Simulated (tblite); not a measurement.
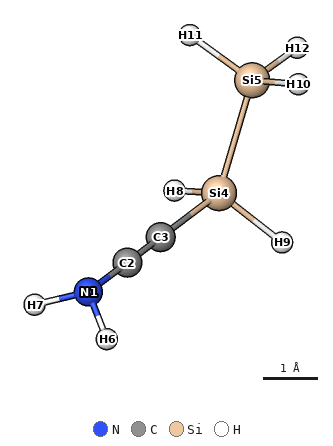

**Figure 1.** The structure as given in the input (ball-and-stick view, seen at a tilt; atoms are numbered from 1 in the order of the input). Bond lengths as drawn: C–C 1.19 Å, C–N 1.41 Å, C–Si 1.87 Å, H–N 1.03 to 1.05 Å, H–Si 1.46 to 1.52 Å and Si–Si 2.26 Å.

# Polarizability calculation of C2H7NSi2

The run: polarizability calculation of C2H7NSi2, SMILES NC#C[SiH2][SiH3]. Method and program: GFN2-xTB, R-SCC (tblite 0.8.0).

The geometry: force field.

Log
```
E = -14.12958415 Eh
polarizability tensor (bohr^3)
     77.5620    -17.7597     -5.5348
    -17.7603    123.3616      5.0432
     -5.5347      5.0429     71.8963
principal values [ 67.734  74.902 130.183]  isotropic 90.940
```

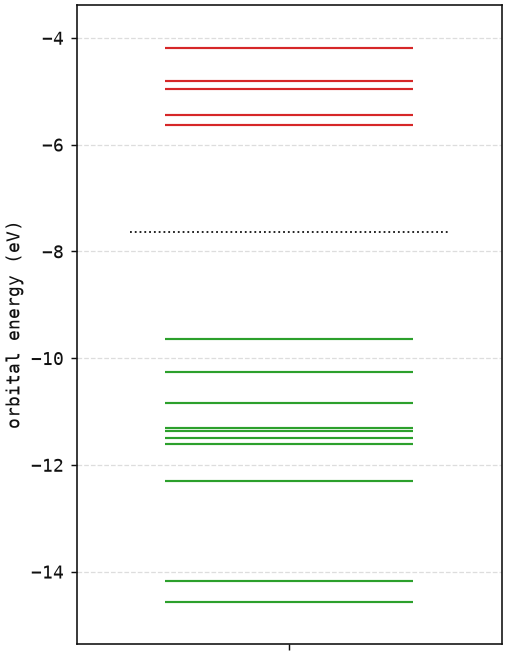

**Figure 2.** Orbital energies near the frontier; the dotted line parts filled from empty levels, and levels within 0.02 eV of each other stand side by side. Highest filled −9.63 eV, lowest empty −5.63 eV, 4.00 eV apart.

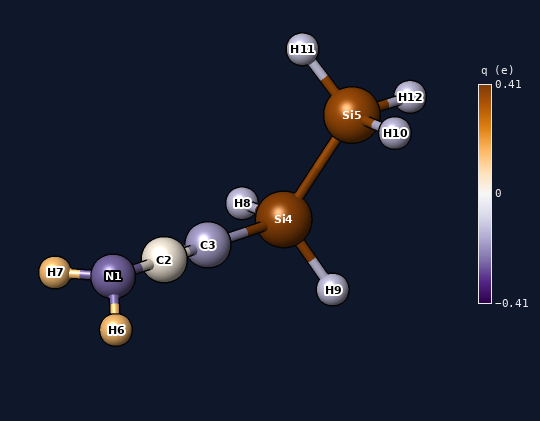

**Figure 3.** Mulliken charges, as the colour of each atom (ball-and-stick view, seen at a tilt; atoms are numbered from 1 in the order of the input). By element: N −0.26, C −0.18 to +0.03, Si +0.37 to +0.39 and H −0.14 to +0.15 e.

This output came from the following input.

Input file (script.py)
```python
import json
import numpy as np
from tblite.interface import Calculator
from tblite.library import ffi

symbols = ["N", "C", "C", "Si", "Si", "H", "H", "H", "H", "H", "H", "H"]
numbers = np.array([7, 6, 6, 14, 14, 1, 1, 1, 1, 1, 1, 1])
positions = np.array([  # bohr
    [-1.675809, 5.988920, 0.449944],
    [-1.462459, 3.338768, 0.580335],
    [-1.251377, 1.102655, 0.675766],
    [-0.580146, -2.372362, 0.841117],
    [2.746906, -3.541914, -1.574898],
    [-1.600031, 7.002002, 2.118383],
    [-3.381098, 6.626136, -0.360371],
    [-2.947784, -3.673439, -0.115273],
    [-0.346198, -3.163779, 3.599739],
    [5.092434, -2.298474, -0.542918],
    [2.379354, -2.814558, -4.201428],
    [3.171716, -6.298268, -1.406523],
])

def dipole(field):
    xtb = Calculator("GFN2-xTB", numbers, positions, charge=0, uhf=0)
    xtb.set("verbosity", 0)
    xtb.set("accuracy", 0.01)
    xtb.add("electric-field", ffi.new("double[3]", list(field)))
    return xtb.singlepoint()

F = 0.001  # field step, atomic units
res = dipole([0.0, 0.0, 0.0])
alpha = np.array([(dipole(F * v).get('dipole') - dipole(-F * v).get('dipole')) / (2 * F) for v in np.eye(3)])
print(f"E = {res.get('energy'):.8f} Eh")
print("polarizability tensor (bohr^3)")
for row in alpha:
    print("".join(f"{v:12.4f}" for v in row))
w = np.linalg.eigvalsh((alpha + alpha.T) / 2)
print("principal values", np.round(w, 3), " isotropic %.3f" % w.mean())
out = {k: np.asarray(res.get(k)).tolist() for k in ("energy", "gradient", "charges", "dipole", "orbital-energies", "orbital-occupations")}
out.update(symbols=symbols, positions=(positions * 0.529177210903).tolist(), alpha=alpha.tolist())
json.dump(out, open("results.json", "w"))
```

Command:
```bash
python script.py
```

Results in brief

```json
{"quantity": "outcome", "value": "converged"}
{"quantity": "total energy", "value": "−14.129584 hartree"}
{"quantity": "basis functions", "value": "37"}
{"quantity": "largest force", "value": "4.453 eV/Å"}
{"quantity": "HOMO", "value": "−9.63 eV"}
{"quantity": "LUMO", "value": "−5.63 eV"}
{"quantity": "dipole moment", "value": "1.73 D"}
{"quantity": "hardware", "value": "1 thread of Arm Neoverse V1, 24 GiB of memory available, shared host"}
{"quantity": "peak memory", "value": "0.11 GiB"}
```

Cost: the tblite run behind this (12 atoms in its input) took 0.18 s of wall time on one thread of Arm Neoverse V1. The machine was shared with other jobs, which can slow a run.
